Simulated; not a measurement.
# Quasiparticle gap of H5PbCN2Cl3 (CH(NH2)2PbCl3), part 2 of 2

Wanted: the gap of H5PbCN2Cl3 (CH(NH2)2PbCl3) with a many-body correction, and the time that it takes.

PBE, then G0W0 on it, plane waves, PAW. Known limits of the many-body steps: finite bands, screening cutoff and k mesh; no spin-orbit coupling in G0W0.

So far. Step 2 (The PBE band structure): Over mesh and path the gap is 2.405 eV, direct, at k = (0.500, 0.500, 0.500).

The structure was built from a prototype and need not be the compound's stable phase.

### 3. The quasiparticle correction

G0W0 replaces the xc potential by a self-energy built once from the orbitals of the start. Levels are corrected in the window of bands that the input names, at points of the mesh.

This step: G0W0 on PBE, plane waves, PAW.

Input file input.yaml:

```yaml
crystal:
  lattice:
    - [5.7282835527, 0.048551154, 0.4288679693]
    - [0.048551154, 5.769545975, 0.0874697529]
    - [0.4288679693, 0.0874697529, 5.7663837902]
  atoms:
    - { symbol: C, position: [-0.0111951298, 0.9380888228, 0.0370054125] }
    - { symbol: H, position: [-0.0465182322, 0.7732140464, 0.1320864497] }
    - { symbol: "N", position: [0.86437709, -0.0072171863, 0.8702428206] }
    - { symbol: "N", position: [0.1534877824, 0.0667359739, 0.0986236692] }
    - { symbol: H, position: [0.7377910629, 0.8828217039, -0.1638765438] }
    - { symbol: H, position: [0.2455438668, 1.0112463104, 0.2293377254] }
    - { symbol: H, position: [0.8936249781, 0.141357539, 0.768622581] }
    - { symbol: H, position: [0.2014572969, 0.2238117111, 1.0209609389] }
    - { symbol: Pb, position: [0.492655442, 0.4931810684, 0.4893672165] }
    - { symbol: Cl, position: [0.4763544825, 0.5307706152, -0.0153264549] }
    - { symbol: Cl, position: [0.4909499362, -0.0122746919, 0.4916979883] }
    - { symbol: Cl, position: [0.0003310393, 0.4736284638, 0.5382993598] }
kpoints:
  mp_grid: { grid: [4, 4, 4] }
hamiltonian:
  xc: pbe
scf:
  occupations: { method: fixed }
gw:
  n_empty_bands: 790
  ecut_chi: 150.0
  qp_bands: [v4, c4]
  qp_kpoints: band_edges
  screening: { model: contour_deformation }
```

Command:

```bash
> dft run input.yaml --threads 3 --pin off --max-ram 92160MiB --backend cuda --events-out ev --progress --plain --runs-dir out --devices 1 --max-vram 13GiB  # rebuilt from the run's record
```

Numbers of over 12 decimals in the logs are rounded to 6 here.

What it wrote:

```text
GPUs: using 1 of 1 available (devices: 1).
[...]
GPU FFT provider: cuFFT
GPU libraries: cuBLAS 13.8.2, cuFFT 12.4.0, cuSOLVER 12.3.4
Crystal: 12 atoms, lattice volume = 189.462 Å³
Basis set: ecut = 420 eV, 3735 PW (Γ)
Bands: 39, of which v1, the nominal top of the filled ones, is band 27 counted from 1 (26 counted from 0)
Symmetry: 1 space group operations
[...]
k-points: 36 of 64 (time reversal used)
[...]
GPU buffer pool allocated for 64000 grid points (all kernels)
[...]
SCF iter   1: F=—  HF=-16250.266182 eV  |F-HF|=—  |Δ(HF+E_count)|=         —  Δρ=3.50e-3  dr2=3.36e-2  ethr=1.77e-3  ⟨swp⟩=4.5  Hψ=5492  notcnv=0  defer=357
[...]
SCF iter   8: F=-16250.254603 eV  HF=-16250.254603 eV  |F-HF|=1.87e-8  |Δ(HF+E_count)|=   3.11e-7  Δρ=2.21e-6  dr2=1.14e-8  ethr=1.85e-10  ⟨swp⟩=13.5  Hψ=7847  notcnv=0
SCF 1 converged in 8 iterations: F = -16250.254603 eV  dr2 = 1.14e-8
[...]
NSCF: frozen V_eff on 36 k-points
the band table was solved once the SCF had ended and its energy, with any forces and stress, was formed, with the checks that follow a solve (5924 applications of the Hamiltonian). They found nothing against the state; the energy, forces and stress were not computed again (output.eigenvalues in the input reference)
[...]
G₀W₀ screening: q 1/36
[... further progress lines ...]
SCF converged after 8 iterations
Free energy (F): -16250.254603 eV
[...]
Internal energy: -16250.254603 eV  (E = F + TS)
E sigma→0 (E₀):  -16250.254603 eV
Fermi energy:    2.328607 eV
[...]
--- Band table (eV; the first three rows and the last of 36) ---
  k-point 0: bands = [... 23 lower, 0.5662, 0.5939, 0.6673, 0.9375, 6.0559, 7.2317, 7.7805, 8.3374, ... 8 higher]
  k-point 1: bands = [... 23 lower, 0.5394, 0.6287, 0.7767, 0.8999, 6.1082, 6.7340, 7.7015, 8.0266, ... 8 higher]
  k-point 2: bands = [... 23 lower, 0.5585, 0.5923, 0.9333, 1.1269, 5.5815, 6.1574, 7.7839, 7.9130, ... 8 higher]
  k-point 35: bands = [... 23 lower, 0.7413, 0.9106, 1.0238, 2.3286, 4.7334, 4.9050, 4.9970, 6.1309, ... 8 higher]
--- G₀W₀: contour deformation, 6 samples at zero and on the imaginary axis and 3 off it, 64 q-points, 790 empty bands' worth ---
  eigenvalues of the whole cell's RPA ε∞ on this k-mesh (on a slab, of 1 + 4πα/V) = 3.4559, 3.9116, 4.1901; static W/v taken at q = 0 is 0.260121
  gw.qp_kpoints: band_edges: 23 of 36 stored k-points solved, in 2 passes; an edge of the gap read off the rows below is read off those points alone
    valence top: of the k-points left out ik 15 came nearest to being solved in a further pass, in band 27 (counted from 1, as in the quasiparticle table): it holds the edge there only if its correction is more favourable than any solved in that band by at least 1.193 eV; those differ by 0.401 eV
    conduction bottom: of the k-points left out ik 15 came nearest to being solved in a further pass, in band 28 (counted from 1, as in the quasiparticle table): it holds the edge there only if its correction is more favourable than any solved in that band by at least 1.184 eV; those differ by 1.016 eV
    ik  band        ε_KS         Σx   Σc(E_QP)       V_xc       Z   E_QP_lin       E_QP  E_QP is
     0    24      0.5662   -20.5530     3.0773   -16.1090  0.7419    -0.8502    -0.8004  root
     0    25      0.5939   -20.5520     3.0488   -16.1643  0.7408    -0.7927    -0.7450  root
     0    26      0.6673   -20.5650     3.1244   -16.0619  0.7399    -0.7629    -0.7114  root
     0    27      0.9375   -20.7725     3.0300   -16.4071  0.7414    -0.4443    -0.3979  root
     0    28      6.0559    -8.7021    -4.0733   -14.2268  0.7875     7.5443     7.5073  root
     0    29      7.2317    -5.2529    -3.6487    -9.4102  0.8154     7.7445     7.7403  root
     0    30      7.7805    -8.4272    -4.1065   -13.1124  0.7634     8.3692     8.3592  root
     0    31      8.3374    -9.5565    -4.3804   -14.5479  0.7409     8.9623     8.9483  root
     2    24      0.5585   -20.3762     3.1318   -15.8606  0.7390    -0.8788    -0.8253  root
     2    25      0.5923   -20.4540     3.1057   -15.9806  0.7396    -0.8266    -0.7755  root
     2    26      0.9333   -21.0341     2.8654   -16.8313  0.7529    -0.4444    -0.4042  root
     2    27      1.1269   -20.5222     2.0837   -17.3379  0.7558     0.0007     0.0263  root
     2    28      5.5815    -8.9623    -3.5057   -12.9668  0.7946     6.0844     6.0803  root
     2    29      6.1574    -9.1045    -4.1690   -14.7928  0.7838     7.7189     7.6768  root
     2    30      7.7839    -8.6720    -4.0723   -13.3296  0.7654     8.3790     8.3692  root
     2    31      7.9130    -8.4456    -4.1152   -13.1535  0.7650     8.5159     8.5057  root
     5    24      0.5409   -20.4258     3.0713   -15.9961  0.7403    -0.8676    -0.8175  root
     5    25      0.7115   -20.5746     3.0897   -16.1089  0.7416    -0.7151    -0.6646  root
     5    26      0.9066   -21.0270     2.8772   -16.8027  0.7534    -0.4813    -0.4405  root
     5    27      1.2894   -20.2711     1.8703   -17.3315  0.7599     0.1969     0.2200  root
     5    28      5.3558    -8.6622    -3.4534   -12.5905  0.7980     5.8344     5.8308  root
     5    29      6.2022    -9.2537    -4.1862   -14.9770  0.7824     7.7829     7.7392  root
     5    30      6.6794    -9.2509    -3.7794   -13.5829  0.7806     7.2385     7.2320  root
     5    31      7.5202    -8.3396    -3.9620   -12.8707  0.7728     8.0972     8.0893  root
     7    24      0.5431   -20.3756     3.1476   -15.8275  0.7398    -0.9118    -0.8574  root
     7    25      0.8231   -20.7408     2.9327   -16.4983  0.7432    -0.5304    -0.4867  root
     7    26      1.0581   -20.9889     2.6877   -17.0212  0.7531    -0.2584    -0.2220  root
     7    27      1.2029   -20.8074     2.2721   -17.3699  0.7565     0.0091     0.0376  root
     7    28      5.5882    -9.0188    -3.5159   -13.0439  0.7955     6.1016     6.0974  root
     7    29      6.2027    -9.2107    -4.1930   -14.9380  0.7826     7.7806     7.7371  root
     7    30      7.2273    -7.4338    -3.8315   -11.8071  0.7817     7.7756     7.7690  root
     7    31      7.9242    -7.0617    -3.9914   -11.6759  0.7829     8.5568     8.5469  root
     8    24      0.6322   -20.5836     3.0431   -16.1773  0.7430    -0.7796    -0.7310  root
     8    25      0.7191   -20.5516     3.0214   -16.1859  0.7415    -0.6733    -0.6253  root
     8    26      1.0035   -21.1090     2.8435   -16.9382  0.7531    -0.3631    -0.3238  root
     8    27      1.3405   -20.3649     1.8910   -17.3881  0.7609     0.2311     0.2546  root
     8    28      5.3827    -8.7310    -3.4667   -12.6823  0.7986     5.8709     5.8672  root
     8    29      6.2219    -9.2983    -4.1817   -14.9829  0.7819     7.7668     7.7248  root
     8    30      6.4413    -8.8847    -3.7192   -13.1842  0.7836     7.0284     7.0216  root
     8    31      7.5335    -8.2514    -3.9578   -12.7829  0.7750     8.1152     8.1072  root
[...]
34    28      4.9782    -8.1911    -3.3911   -12.0373  0.8043     5.4363     5.4333  root
    34    29      5.0627    -8.1268    -3.3929   -11.9690  0.8038     5.5150     5.5121  root
    34    30      6.0346    -8.9134    -3.9840   -14.1571  0.7873     7.3222     7.2942  root
    34    31      6.3695    -9.0814    -3.8021   -13.6413  0.7846     7.1384     7.1273  root
    35    24      0.7413   -20.8148     2.9889   -16.4847  0.7450    -0.6449    -0.5999  root
    35    25      0.9106   -20.8531     3.0599   -16.4281  0.7424    -0.5027    -0.4546  root
    35    26      1.0238   -20.8927     3.0317   -16.5175  0.7421    -0.3661    -0.3196  root
    35    27      2.3286   -19.9646     1.0671   -17.9631  0.7756     1.3807     1.3942  root
    35    28      4.7334    -7.7938    -3.3534   -11.5822  0.8062     5.1710     5.1683  root
    35    29      4.9050    -7.9305    -3.3780   -11.7362  0.8064     5.3354     5.3328  root
    35    30      4.9970    -8.2218    -3.3961   -12.0656  0.8062     5.4475     5.4447  root
    35    31      6.1309    -9.0649    -4.1713   -14.7437  0.7841     7.6799     7.6384  root
```

Elapsed: 3.2 min, on 1 × NVIDIA H100 80GB HBM3 (shared by 6 runs) with 3 threads of AMD EPYC 7R13 (Zen 3), shared host; peak memory 7.2 GiB.

This step gave:

* bands summed: 817
* RPA ε∞ on this mesh (eigenvalues): 3.456, 3.912, 4.190
* plane waves in the screening matrix: 791
* q-points in the mesh: 64
* G0W0 gap over the corrected points: 3.774 eV
* k of the valence top: -0.5, -0.5, -0.5
* k of the conduction bottom: -0.5, -0.5, -0.5
* starting gap on the mesh: 2.405 eV
* Z at the valence top: 0.7756
* Z at the conduction bottom: 0.8062
* least direct G0W0 gap over the corrected points: 3.774 eV

Over 23 of 36 irreducible mesh points the G0W0 gap is 3.774 eV, direct, at k = (-0.500, -0.500, -0.500). The PBE gap of this run on the mesh is 2.405 eV. The two states that bound the G0W0 gap lie that far apart at the start, so the correction of the gap is 3.774 − 2.405 = +1.369 eV.

Labels follow the order of the start: v1 is the top filled band, c1 the lowest empty one; levels that stay degenerate share a row, the window can cut a multiplet, doubted levels are not marked in this list, bands outside the window were not corrected, and the list may be a part of the corrected levels. The levels before and after the correction (eV, zero at the valence-band top of each column):

|  | conduction bottom | valence top |
| --- | --- | --- |
| Kohn-Sham | 2.40 | 0.00 |
| G0W0 | 3.77 | 0.00 |

|  | level | occupation | energy (eV) |
| --- | --- | --- | --- |
| Kohn-Sham | (-0.5 -0.5 -0.5) v4 | 2 | -1.587 |
| Kohn-Sham | (-0.5 -0.5 -0.5) v3 | 2 | -1.418 |
| Kohn-Sham | (-0.5 -0.5 -0.5) v2 | 2 | -1.305 |
| Kohn-Sham | (-0.5 -0.5 -0.5) v1 | 2 | 0.000 |
| Kohn-Sham | (-0.5 -0.5 -0.5) c1 | 0 | 2.405 |
| Kohn-Sham | (-0.5 -0.5 -0.5) c2 | 0 | 2.576 |
| Kohn-Sham | (-0.5 -0.5 -0.5) c3 | 0 | 2.668 |
| Kohn-Sham | (-0.5 -0.5 -0.5) c4 | 0 | 3.802 |
| G0W0 | (-0.5 -0.5 -0.5) v4 | 2 | -1.994 |
| G0W0 | (-0.5 -0.5 -0.5) v3 | 2 | -1.849 |
| G0W0 | (-0.5 -0.5 -0.5) v2 | 2 | -1.714 |
| G0W0 | (-0.5 -0.5 -0.5) v1 | 2 | 0.000 |
| G0W0 | (-0.5 -0.5 -0.5) c1 | 0 | 3.774 |
| G0W0 | (-0.5 -0.5 -0.5) c2 | 0 | 3.939 |
| G0W0 | (-0.5 -0.5 -0.5) c3 | 0 | 4.051 |
| G0W0 | (-0.5 -0.5 -0.5) c4 | 0 | 6.244 |

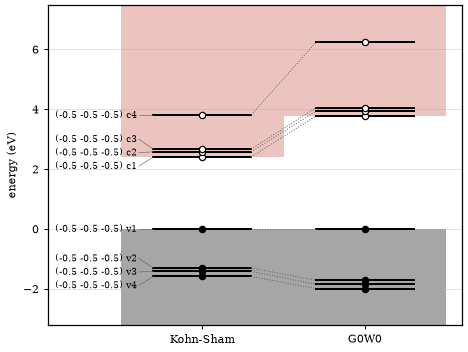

Levels before and after the correction. Shaded: valence and conduction bands. Filled marks are occupied levels, open marks empty ones.

The parts of the quasiparticle energy for the two states that bound the G0W0 gap, in eV on the run's own scale (QP = start + Σx + Σc − Vxc, with Σc at the quasiparticle energy):

| edge | k | band | start | Σx | Σc | Vxc | Z | QP |
| --- | --- | --- | --- | --- | --- | --- | --- | --- |
| valence top | (-0.500, -0.500, -0.500) | 27 | 2.329 | −19.965 | 1.067 | −17.963 | 0.776 | 1.394 |
| conduction bottom | (-0.500, -0.500, -0.500) | 28 | 4.733 | −7.794 | −3.353 | −11.582 | 0.806 | 5.168 |

### 4. Spin-orbit coupling in PBE

This run has two-component orbitals with spin-orbit coupling.

This step: DFT, PBE with spin-orbit coupling, plane waves, PAW.

input.yaml: that of step 3 with these lines changed.

```diff
@@ -20,2 +20,5 @@
   mp_grid: { grid: [4, 4, 4] }
+  band_path:
+    path: [[0.0, 0.0, 0.0], [0.5, 0.0, 0.0], [0.5, 0.5, 0.0], [0.5, 0.5, 0.5]]
+    npoints: 1
 hamiltonian:
@@ -24,7 +27,7 @@
   occupations: { method: fixed }
-gw:
-  n_empty_bands: 790
-  ecut_chi: 150.0
-  qp_bands: [v4, c4]
-  qp_kpoints: band_edges
-  screening: { model: contour_deformation }
+  n_extra_bands: 16
+magnetization:
+  noncollinear: true
+  spin_orbit: true
+output:
+  eigenvalues: true
```

What it wrote:

```text
[...]
GPUs: using 1 of 1 available (devices: 1).
[...]
non-collinear run that drives no moment, with spin-orbit: no starting moment large enough to seed its density (crystal.atoms[].spin), no starting occupations that ask for one, no magnetisation constraint and no magnetic field, so the semilocal B_xc is pinned to zero
[...]
GPU FFT provider: cuFFT
GPU libraries: cuBLAS 13.8.2, cuFFT 12.4.0, cuSOLVER 12.3.4
Crystal: 12 atoms, lattice volume = 189.462 Å³
Basis set: ecut = 420 eV, 3735 PW (Γ)
Bands: 70, of which v1, the nominal top of the filled ones, is band 54 counted from 1 (53 counted from 0)
Symmetry: 1 space group operations + 1 with time reversal
[...]
k-points: 36 of 64 (time reversal used)
Projection manifold: j_resolved (fully-relativistic pseudo-atomic orbitals)
[...]
GPU buffer pool allocated for 64000 grid points (all kernels)
[...]
SCF iter   1: F=—  HF=-16291.086936 eV  |F-HF|=—  |Δ(HF+E_count)|=         —  Δρ=7.21e-2  dr2=8.17e0  dr2_m=0.00e0 (ungated)  ethr=3.10e-3  |M|=0.00e0 ∫|m|=0.00e0 μB  |m|>n=0.0e0 m-floor=0.0e0 τ_xc=0.0e0  β_m=0.30  ⟨swp⟩=5.0  Hψ=10831  notcnv=0  defer=430
[...]
spin=Noncollinear: Resta preconditioning applied to the charge; magnetization (m_x, m_y, m_z) channels mix plain (no charge-response kernel on spin).
SCF iter   2: F=—  HF=-16289.421915 eV  |F-HF|=—  |Δ(HF+E_count)|=    1.67e0  Δρ=4.45e-2  dr2=2.88e0  dr2_m=0.00e0 (ungated)  ethr=3.10e-3  |M|=0.00e0 ∫|m|=0.00e0 μB  |m|>n=0.0e0 m-floor=0.0e0 τ_xc=0.0e0  β_m=0.50  ⟨swp⟩=3.0  Hψ=5107  notcnv=0  defer=423
[...]
SCF iter  10: F=-16288.690164 eV  HF=-16288.690164 eV  |F-HF|=2.66e-8  |Δ(HF+E_count)|=   2.84e-7  Δρ=1.97e-6  dr2=1.05e-8  dr2_m=0.00e0 (ungated)  ethr=1.85e-10  |M|=0.00e0 ∫|m|=0.00e0 μB  |m|>n=0.0e0 m-floor=0.0e0 τ_xc=0.0e0  ⟨swp⟩=19.9  Hψ=15417  notcnv=0
SCF 1 converged in 10 iterations: F = -16288.690164 eV  dr2 = 1.05e-8
[...]
concurrent solve slots: 2 of 3 are kept, ahead of what memory takes: no pass of the eigensolver takes more rounds on 2
[...]
SCF converged after 10 iterations
Magnetization: |M| = 0.0000 μB,  M = (+0.0000, +0.0000, +0.0000) μB
Absolute magnetization: 0.0000 μB (∫|m|)
  site 0: m = (+0.0000, +0.0000, +0.0000) μB, |m| = 0.0000 μB  (R = 0.45 Å)
  site 1: m = (+0.0000, +0.0000, +0.0000) μB, |m| = 0.0000 μB  (R = 0.45 Å)
  site 2: m = (+0.0000, +0.0000, +0.0000) μB, |m| = 0.0000 μB  (R = 0.42 Å)
  site 3: m = (+0.0000, +0.0000, +0.0000) μB, |m| = 0.0000 μB  (R = 0.42 Å)
  site 4: m = (+0.0000, +0.0000, +0.0000) μB, |m| = 0.0000 μB  (R = 0.42 Å)
  site 5: m = (+0.0000, +0.0000, +0.0000) μB, |m| = 0.0000 μB  (R = 0.42 Å)
  site 6: m = (+0.0000, +0.0000, +0.0000) μB, |m| = 0.0000 μB  (R = 0.42 Å)
  site 7: m = (+0.0000, +0.0000, +0.0000) μB, |m| = 0.0000 μB  (R = 0.42 Å)
  site 8: m = (+0.0000, +0.0000, +0.0000) μB, |m| = 0.0000 μB  (R = 1.16 Å)
  site 9: m = (+0.0000, +0.0000, +0.0000) μB, |m| = 0.0000 μB  (R = 0.98 Å)
  site 10: m = (+0.0000, +0.0000, +0.0000) μB, |m| = 0.0000 μB  (R = 0.92 Å)
  site 11: m = (+0.0000, +0.0000, +0.0000) μB, |m| = 0.0000 μB  (R = 0.96 Å)
Free energy (F): -16288.690164 eV
[...]
Internal energy: -16288.690164 eV  (E = F + TS)
E sigma→0 (E₀):  -16288.690164 eV
Fermi energy:    2.331457 eV
[...]
--- Band table (eV; the first three rows and the last of 36) ---
  k-point 0: bands = [... 50 lower, 0.6544, 0.6544, 0.9196, 0.9196, 6.0421, 6.0421, 6.8461, 6.8461, ... 12 higher]
  k-point 1: bands = [... 50 lower, 0.7526, 0.7709, 0.8770, 0.8932, 6.0531, 6.0918, 6.1230, 6.3179, ... 12 higher]
  k-point 2: bands = [... 50 lower, 0.9156, 0.9156, 1.1311, 1.1311, 5.1943, 5.1943, 6.1429, 6.1429, ... 12 higher]
  k-point 35: bands = [... 50 lower, 1.0017, 1.0017, 2.3315, 2.3315, 3.6760, 3.6760, 5.2423, 5.2423, ... 12 higher]
```

Wall time 10 s (1 × NVIDIA H100 80GB HBM3 (shared by 6 runs) with 3 threads); peak memory 1 GiB.

Numbers from this step:

| Quantity | Value |
| --- | --- |
| gap | 1.345 eV |
| valence top at | R |
| conduction bottom at | R |
| least direct gap | 1.345 eV |

Over mesh and listed points the gap is 1.345 eV, direct, at k = (0.500, 0.500, 0.500). PBE+SOC against PBE: 1.345 − 2.405 = −1.060 eV, with the same mesh, set of files (read in its fully relativistic form for the spin-orbit run) and cutoff, and both edges at the same k points. The spin-orbit run sees mesh and listed points alone, so its gap is an upper bound: the coupling can move an edge off these points, the more so as this crystal has no centre of inversion, and the change over the zone, its sign included where it is small, is not known.

### 5. The runs together

Each gap is the least one over the points named; times are wall times on shared hosts, not benchmarks. A G0W0 time includes the run's own self-consistent start. Runs with listed points see these and the mesh alone, so an edge that moves elsewhere is missed. Symmetry makes (0.500, 0.500, 0.500) and (-0.500, -0.500, -0.500) one point.

| level | mesh | files, cutoff | bands summed, screening | points | gap (eV) | valence top | conduction bottom | least direct gap (eV) | time |
| --- | --- | --- | --- | --- | --- | --- | --- | --- | --- |
| PBE | 4×4×4 | soft_2 PAW, 420 eV | - | mesh and path | 2.405 | (0.500, 0.500, 0.500) | (0.500, 0.500, 0.500) | 2.405 | 15 s |
| PBE+SOC | 4×4×4 | soft_2 PAW, 420 eV | - | mesh and listed points | 1.345 | (0.500, 0.500, 0.500) | (0.500, 0.500, 0.500) | 1.345 | 10 s |
| G0W0@PBE | 4×4×4 | soft_2 PAW, 420 eV | 817, 150 eV | 23 of 36 irreducible mesh points | 3.774 | (-0.500, -0.500, -0.500) | (-0.500, -0.500, -0.500) | 3.774 | 3.2 min |

### 6. Summary of results

```yaml
pbe_gap_over_mesh_and_path: 2.405 eV, direct, at k = (0.500, 0.500, 0.500)
g0w0_pbe_gap_over_23_of_36_irreducible_mesh_points: 3.774 eV, direct, at k = (-0.500, -0.500, -0.500)
pbe_soc_gap_over_mesh_and_listed_points: 1.345 eV
gw_settings: 4×4×4 mesh, 790 empty bands, screening to 150 eV
known_limits: finite bands, screening cutoff and k mesh; no spin-orbit coupling in G0W0
```

**Reading.** Over 23 of 36 irreducible mesh points the G0W0 gap is 3.774 eV, direct, at k = (-0.500, -0.500, -0.500). The PBE gap of this run on the mesh is 2.405 eV. The two states that bound the G0W0 gap lie that far apart at the start, so the correction of the gap is 3.774 − 2.405 = +1.369 eV. The valence state moves by 1.394 − 2.329 = −0.935 eV and the conduction state by 5.168 − 4.733 = +0.435 eV, on the run's own scale; how far single levels stand from their limit in bands is not shown. Both edges that PBE shows over mesh and path lie at k points where levels were corrected. Levels at other points were not corrected, so a lower G0W0 gap elsewhere in the zone is not ruled out. No second run with other bands and screening cutoff is shown, so the distance to the basis limit is not known. PBE+SOC against PBE: 1.345 − 2.405 = −1.060 eV, with the same mesh, set of files (read in its fully relativistic form for the spin-orbit run) and cutoff, and both edges at the same k points. The spin-orbit run sees mesh and listed points alone, so its gap is an upper bound: the coupling can move an edge off these points, the more so as this crystal has no centre of inversion, and the change over the zone, its sign included where it is small, is not known. What spin-orbit coupling does to the G0W0 levels was not computed, so no sum with the G0W0 gap is formed. The G0W0 runs are scalar-relativistic. No pair of G0W0 runs that differ in the mesh alone is shown (4×4×4 is a supercell whose nearest images lie 23 Å apart), so the error from the mesh is not known here. G0W0 is shown with one set of atomic data (soft_2 PAW), so the error from the files is not known here.

[Paths, hosts, dates, memory and timing lines, banners, echoed tables and standing remarks are left out of the program output.]

[Logs are printed without paths, hosts, clocks, repeated set-up lines and the standing remarks that a program may print on its own settings, such as how far it seeks lower states.]

[Runs of the session that timed out or met a known fault of the program may be left out.]

[Cells called generated may have been cut or substituted from an entry of the Crystallography Open Database or the Materials Project.]

[Hosts, paths, dates, database ids (printed as entryN), source tags and the programs' standing remarks are cut or masked in the printed files.]

[Where an RPA ε∞ is given, it is that of the G0W0 mesh and is not shown converged in it. Names of k-points follow the symmetry that the program found, which can be lower than the space group named. Band edges on a path are those of the sampled points; other points can move an edge, and change direct to indirect where valleys lie close.]

[Hybrid gaps are those of their k-mesh and are not shown converged in it.]
